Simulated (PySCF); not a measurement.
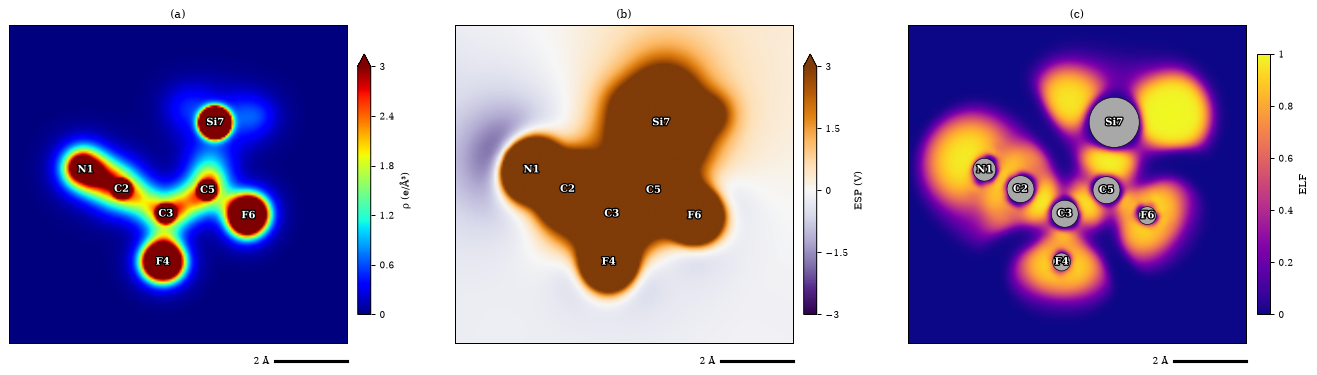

Figure. C3H3F2NSi. (a) electron density; (b) electrostatic potential; (c) electron localisation function on the plane of atoms C3, C5 and F6. Grey discs cover the atomic cores in the ELF map.

Geometry: GFN2-xTB.

The calculation used PBE0/pcSseg-1, SCF density, gas phase, non-relativistic in PySCF 2.14.0.

```xyz
10

N     1.3439    2.4621   -0.0522
C     1.3493    1.3167   -0.0232
C     1.3760   -0.0963    0.0177
F     2.6056   -0.6491    0.0617
C     0.2472   -0.8153    0.0179
F     0.3382   -2.1543    0.0691
Si   -1.5265   -0.1164   -0.0241
H    -1.5063    1.0684   -0.8734
H    -1.8893    0.1922    1.3578
H    -2.3293   -1.2034   -0.5737
```

Q: Interpret the plot.

A: The plane passes through N, C, F and Si nuclei.
C–N (1.15 Å): the density is about 3.6 e/Å³ at the midpoint; the ELF peaks at about 0.85 between the atoms: a multiple bond.
C–C (1.34 Å): ρ at the midpoint is about 2.3 e/Å³; the ELF peaks at about 0.95 between the atoms: a multiple bond.
C–F (1.34 Å): the density is about 2.3 e/Å³ at the midpoint; the ELF peaks at about 0.85 between the atoms, as expected for a polar covalent bond.
C–Si (1.91 Å): the density is about 0.91 e/Å³ at the midpoint; the ELF peaks at about 1 between the atoms (a shared electron pair).
C–C (1.41 Å): the density is about 2 e/Å³ at the midpoint; the ELF peaks at about 0.95 between the atoms: localised, covalent bonding.
The ELF also peaks beside F4, F6 and N1, away from the bonds: lone-pair regions.
Outside the dense part of the molecule the potential is most negative (−1.7 V) near N1.

Time and hardware: the PBE0/pcSseg-1 NMR shielding run behind this (10 atoms in its input) took 35 s of wall time on one thread of Intel Xeon at 2.7 GHz, with a peak memory of 0.69 GiB. The host was shared with other jobs, which can slow a run.
